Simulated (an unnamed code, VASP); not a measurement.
# Cross-check of Bi (bismuthene 3 layers, AB) between VASP and the unnamed code

Wanted: the spread between two codes on one cell, functional and k mesh.

Calculated with the unnamed code; plane waves, with VASP 6.6.1 beside it; band structure at PBE.

## 1. The structure

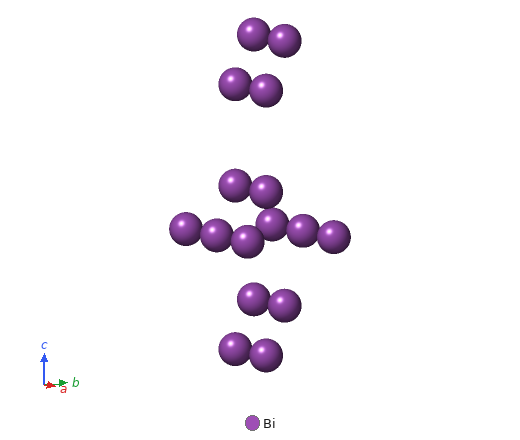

The starting structure, seen from the side, with the c axis up (bismuth purple). 2×1×1 cells are drawn. Some periodic images of atoms are drawn too.

The cell holds 6 atoms: 6 Bi. Its edges and angles: a = 4.438 Å, b = 4.438 Å, c = 29.220 Å, α = 90.0°, β = 90.0°, γ = 120.0°. Vacuum lies along c.

## 2. VASP: band structure, PBE

The same path points are solved in both programs, so levels can be compared one by one.

Lines of VASP's logs that name or quote its potential files are left out.

Contents of INCAR:

```
SYSTEM = Bi
PREC = Normal
ENCUT = 300
EDIFF = 1E-06
NELM = 120
ISMEAR = -1
SIGMA = 0.05
LREAL = .FALSE.
ALGO = Fast
GGA = PE
NBANDS = 31
LORBIT = 11
LWAVE = .FALSE.
LCHARG = .TRUE.
IDIPOL = 3
LDIPOL = .TRUE.
DIPOL = 0.5 0.5 0.5
LVHAR = .TRUE.
LVACPOTAV = .TRUE.
LELF = .TRUE.
NEDOS = 1500
```

Contents of POSCAR:

```
Bi
1.0
    4.4375250886      0.0000000000      0.0000000000
   -2.2187625443      3.8430094566      0.0000000000
    0.0000000000      0.0000000000     29.2200000000
Bi
6
Direct
    0.6666666667      0.3333333333      0.3114180764
    0.3333333333      0.6666666667      0.3692486924
    0.0000000000      0.0000000000      0.4585147985
    0.6666666667      0.3333333333      0.5163225374
    0.6666666667      0.3333333333      0.6433459438
    0.3333333333      0.6666666667      0.7011499515
```

Contents of KPOINTS:

```
Automatic mesh
0
Gamma
12 12 1
0 0 0
```

Contents of KPOINTS_OPT:

```
Line mode
14
Line-mode
Reciprocal
  0.00000000   0.00000000   0.00000000 GAMMA
  0.50000000   0.00000000   0.00000000 M

  0.50000000   0.00000000   0.00000000 M
  0.33333333   0.33333333   0.00000000 K

  0.33333333   0.33333333   0.00000000 K
  0.00000000   0.00000000   0.00000000 GAMMA
```

Potentials, in the order of the species: Bi (PBE family, release 64).

The run is started by

```console
> mpirun -np 2 vasp_std
```

Numbers of over 12 decimals in the logs are rounded to 6 here.

Output:

```text
[banner, memory and clock lines left out]
running    2 mpi-ranks, on    1 nodes
 distrk:  each k-point on    2 cores,    1 groups
 distr:  one band on    1 cores,    2 groups

 POSCAR found type information on POSCAR Bi
 POSCAR found :  1 types and       6 ions
 LDA part: xc-table for (Slater+PW92), standard interpolation
|                                                                             |
|           W    W    AA    RRRRR   N    N  II  N    N   GGGG   !!!           |
|           W    W   A  A   R    R  NN   N  II  NN   N  G    G  !!!           |
|           W    W  A    A  R    R  N N  N  II  N N  N  G       !!!           |
|           W WW W  AAAAAA  RRRRR   N  N N  II  N  N N  G  GGG   !            |
|           WW  WW  A    A  R   R   N   NN  II  N   NN  G    G                |
|           W    W  A    A  R    R  N    N  II  N    N   GGGG   !!!           |
|                                                                             |
|     The number of bands has been changed from the values supplied in        |
|     The orbitals not found in the WAVECAR file will be initialized with     |
|     random numbers, which is usually adequate. For correlated               |
|     calculations, however, you should redo the groundstate calculation.     |
|     I found NBANDS = 31. Now, NBANDS = 32.                                  |
|                                                                             |

 POSCAR, INCAR and KPOINTS ok, starting setup
 FFT: planning ... GRIDC
 FFT: planning ... GRID_SOFT
 FFT: planning ... GRID
 WAVECAR not read
 entering main loop
       N       E                     dE             d eps       ncg     rms          rms(c)
DAV:   1     0.126455760851E+03    0.12646E+03   -0.62637E+03  1216   0.426E+02
DAV:   2    -0.570611528510E+01   -0.13216E+03   -0.12484E+03  1720   0.939E+01
DAV:   3    -0.216332479433E+02   -0.15927E+02   -0.15695E+02  1592   0.358E+01
DAV:   4    -0.228750989263E+02   -0.12419E+01   -0.12413E+01  1728   0.922E+00
DAV:   5    -0.228930343437E+02   -0.17935E-01   -0.17935E-01  1848   0.154E+00    0.442E+00
RMM:   6    -0.228156771285E+02    0.77357E-01   -0.32589E-02  1476   0.645E-01    0.262E+00
RMM:   7    -0.227819693979E+02    0.33708E-01   -0.81924E-02  1537   0.102E+00    0.365E-01
RMM:   8    -0.227755358614E+02    0.64335E-02   -0.17879E-02  1609   0.458E-01    0.298E-01
RMM:   9    -0.227706776473E+02    0.48582E-02   -0.27711E-03  1596   0.193E-01    0.201E-01
RMM:  10    -0.227708298388E+02   -0.15219E-03   -0.78064E-04  1631   0.944E-02    0.958E-02
RMM:  11    -0.227705288534E+02    0.30099E-03   -0.11305E-03  1536   0.101E-01    0.559E-02
RMM:  12    -0.227705908531E+02   -0.62000E-04   -0.11710E-04  1655   0.372E-02    0.224E-02
RMM:  13    -0.227706888736E+02   -0.98021E-04   -0.17464E-04  1528   0.352E-02    0.845E-03
RMM:  14    -0.227707642900E+02   -0.75416E-04   -0.41919E-05  1527   0.166E-02    0.574E-03
RMM:  15    -0.227708946147E+02   -0.13032E-03   -0.24380E-05  1614   0.121E-02    0.372E-03
RMM:  16    -0.227709098468E+02   -0.15232E-04   -0.46828E-06  1488   0.580E-03    0.279E-03
RMM:  17    -0.227709330911E+02   -0.23244E-04   -0.21409E-06  1345   0.356E-03    0.127E-03
RMM:  18    -0.227709405444E+02   -0.74534E-05   -0.91488E-07  1331   0.224E-03    0.659E-04
RMM:  19    -0.227709495035E+02   -0.89591E-05   -0.53795E-07  1247   0.150E-03    0.535E-04
RMM:  20    -0.227709542343E+02   -0.47308E-05   -0.16728E-07  1141   0.103E-03    0.214E-04
RMM:  21    -0.227709587701E+02   -0.45358E-05   -0.88827E-08  1024   0.851E-04    0.141E-04
RMM:  22    -0.227709605673E+02   -0.17972E-05   -0.53410E-08   977   0.754E-04    0.755E-05
RMM:  23    -0.227709608442E+02   -0.27688E-06   -0.77480E-09   786   0.658E-04
|                                                                             |
|           W    W    AA    RRRRR   N    N  II  N    N   GGGG   !!!           |
|           W    W   A  A   R    R  NN   N  II  NN   N  G    G  !!!           |
|           W    W  A    A  R    R  N N  N  II  N N  N  G       !!!           |
|           W WW W  AAAAAA  RRRRR   N  N N  II  N  N N  G  GGG   !            |
|           WW  WW  A    A  R   R   N   NN  II  N   NN  G    G                |
|           W    W  A    A  R    R  N    N  II  N    N   GGGG   !!!           |
|                                                                             |
|     Did not find any points to average over, which means that no vacuum     |
|     field-free region was found. Please increase the size of  your cell     |
|     in the dimension of the dipole correction to obtain accurate            |
|     workfunction values.                                                    |
|                                                                             |

   1 F= -.22770961E+02 E0= -.22766608E+02  d E =-.870605E-02
 Start KPOINTS_OPT (optional k-point list driver)
k-point batch [1-19\42]
       N       E                     dE             ncg
DAV:   1    -0.230753322200E+03   -0.72344E+04     1216
DAV:   2    -0.271528424024E+04   -0.24845E+04     1784
DAV:   3    -0.302188941994E+04   -0.30661E+03     1536
DAV:   4    -0.304318831167E+04   -0.21299E+02     1720
DAV:   5    -0.304351844778E+04   -0.33014E+00     1784
DAV:   6    -0.304352754927E+04   -0.91015E-02     1704
DAV:   7    -0.304352768131E+04   -0.13204E-03     1784
DAV:   8    -0.304352768669E+04   -0.53844E-05     1344
DAV:   9    -0.304352768685E+04   -0.15928E-06      992
[...]
k-point batch [39-42\42]
       N       E                     dE             ncg
DAV:   1     0.794216976955E+04   -0.66767E+02      256
DAV:   2     0.739889261395E+04   -0.54328E+03      408
DAV:   3     0.732666178090E+04   -0.72231E+02      328
DAV:   4     0.732283215454E+04   -0.38296E+01      376
DAV:   5     0.732278890463E+04   -0.43250E-01      392
DAV:   6     0.732278802797E+04   -0.87666E-03      360
DAV:   7     0.732278801512E+04   -0.12849E-04      392
DAV:   8     0.732278801477E+04   -0.35175E-06      296
```

From OUTCAR (step 2):

```text
ion  position               nearest neighbor table
   1  0.667  0.333  0.311-   2 3.07   2 3.07   2 3.07
   2  0.333  0.667  0.369-   1 3.07   1 3.07   1 3.07   3 3.66   3 3.66   3 3.66
   3  0.000  0.000  0.459-   4 3.07   4 3.07   4 3.07   2 3.66   2 3.66   2 3.66
   4  0.667  0.333  0.516-   3 3.07   3 3.07   3 3.07   5 3.71
   5  0.667  0.333  0.643-   6 3.07   6 3.07   6 3.07   4 3.71
   6  0.333  0.667  0.701-   5 3.07   5 3.07   5 3.07

  LATTYP: Found a hexagonal cell.
 ALAT       =     4.4375250886
 C/A-ratio  =     6.5847515037

 Subroutine GETGRP returns: Found  6 space group operations
 (whereof  6 operations were pure point group operations)

The static configuration has the point symmetry C_3v.

 Found     19 irreducible k-points:

   k-points           NKPTS =     19   k-points in BZ     NKDIM =     19   number of bands    NBANDS=     32

   dimension x,y,z NGX =    20 NGY =   20 NGZ =  126
   dimension x,y,z NGXF=    40 NGYF=   40 NGZF=  252

   ENCUT  =  300.0 eV  22.05 Ry    4.70 a.u.   6.27  6.27 41.27*2*pi/ulx,y,z

   NELECT =      30.0000    total number of electrons

 k-points in reciprocal lattice and weights: Automatic mesh
   0.00000000  0.00000000  0.00000000       0.007
   0.08333333 -0.00000000  0.00000000       0.042
   0.16666667 -0.00000000  0.00000000       0.042
   0.25000000 -0.00000000  0.00000000       0.042
   0.33333333  0.00000000  0.00000000       0.042
   0.41666667  0.00000000  0.00000000       0.042
   0.50000000 -0.00000000  0.00000000       0.021
   0.08333333  0.08333333  0.00000000       0.042
   0.16666667  0.08333333  0.00000000       0.083
[...]
0.33333333  0.25000000  0.00000000       0.083
   0.33333333  0.33333333  0.00000000       0.014

 dipolmoment           0.000000      0.000000     -0.002603 electrons x Angstroem

 average (electrostatic) potential at core
       1 -66.9822       2 -67.0375       3 -67.0520       4 -67.0257       5 -67.0246
       6 -66.9966

 E-fermi :   0.1321

 k-point     1 :       0.0000    0.0000    0.0000
  band No.  band energies     occupation
    ...
     12      -0.5321      2.00000
     13      -0.4232      1.99997
     14      -0.4232      1.99997
     15      -0.3222      1.99977
     16      -0.2144      1.99805
     17       0.9449      0.00000
     18       1.5980      0.00000
     19       1.5980      0.00000
     20       1.7099      0.00000
     21       2.0757      0.00000
    ...

 k-point     2 :       0.0833   -0.0000    0.0000
  band No.  band energies     occupation
    ...
     11      -0.9144      2.00000
     12      -0.6610      2.00000
     13      -0.5601      2.00000
     14      -0.5172      2.00000
     15       0.0979      1.32951
     16       0.4563      0.00305
     17       0.9501      0.00000
     18       1.3743      0.00000
     19       1.7113      0.00000
     20       1.8241      0.00000
    ...

 k-point     3 :       0.1667   -0.0000    0.0000
  band No.  band energies     occupation
    ...
     11      -1.2846      2.00000
     12      -0.9677      2.00000
     13      -0.7714      2.00000
     14      -0.7267      2.00000
     15      -0.2378      1.99878
     16       0.6377      0.00008
     17       0.9568      0.00000
     18       1.5816      0.00000
     19       1.8869      0.00000
     20       1.9171      0.00000
    ...

  Total        0.0729113      0.0729113      0.1946504      0.0000000     -0.0000000     -0.0000000
  in kB        0.2344299      0.2344299      0.6258547      0.0000000     -0.0000000     -0.0000000
  external PRESSURE =       0.3649049 kB  Pullay stress =       0.0000000 kB

  energy-cutoff  :      300.00
  volume of cell :      498.30
      direct lattice vectors                 reciprocal lattice vectors
     4.437525089  0.000000000  0.000000000     0.225350839  0.130106367  0.000000000
    -2.218762544  3.843009457  0.000000000     0.000000000  0.260212735  0.000000000
     0.000000000  0.000000000 29.220000000     0.000000000  0.000000000  0.034223135

 POSITION                                       TOTAL-FORCE (eV/Angst)
 -----------------------------------------------------------------------------------
      2.21876      1.28100      9.09964         0.000000     -0.000000      0.004006
     -0.00000      2.56201     10.78945         0.000000      0.000000     -0.018653
      0.00000      0.00000     13.39780        -0.000000      0.000000     -0.001495
      2.21876      1.28100     15.08694        -0.000000      0.000000     -0.013267
      2.21876      1.28100     18.79857        -0.000000     -0.000000      0.013797
     -0.00000      2.56201     20.48760        -0.000000     -0.000000      0.015612
 -----------------------------------------------------------------------------------
    total drift:                                0.000000      0.000000     -0.000058

  FREE ENERGIE OF THE ION-ELECTRON SYSTEM (eV)
  ---------------------------------------------------
  free  energy   TOTEN  =       -22.7709608442 eV

  energy  without entropy=      -22.7622547934  energy(sigma->0) =      -22.76660782

 vacuum level on the upper side and lower side of the slab         3.940         3.967

 total charge
# of ion       s       p       d       tot
------------------------------------------
    1        1.736   1.917   0.049   3.702
    2        1.741   1.911   0.067   3.719
    3        1.741   1.911   0.067   3.720
    4        1.743   1.911   0.053   3.707
    5        1.742   1.909   0.054   3.705
    6        1.735   1.917   0.050   3.702
--------------------------------------------------
tot         10.438  11.477   0.341  22.256

[... 3 further parts left out ...]
```

(Part 1 of 2 ends here.)

[Lines on the potential files, build, host, timing and source positions are cut from VASP's logs without a mark.]

[Logs are printed without paths, hosts, clocks, repeated set-up lines and the standing remarks that a program may print on its own settings, such as how far it seeks lower states.]

[Hosts, paths, dates, database ids (printed as entryN), source tags and the programs' standing remarks are cut or masked in the printed files.]
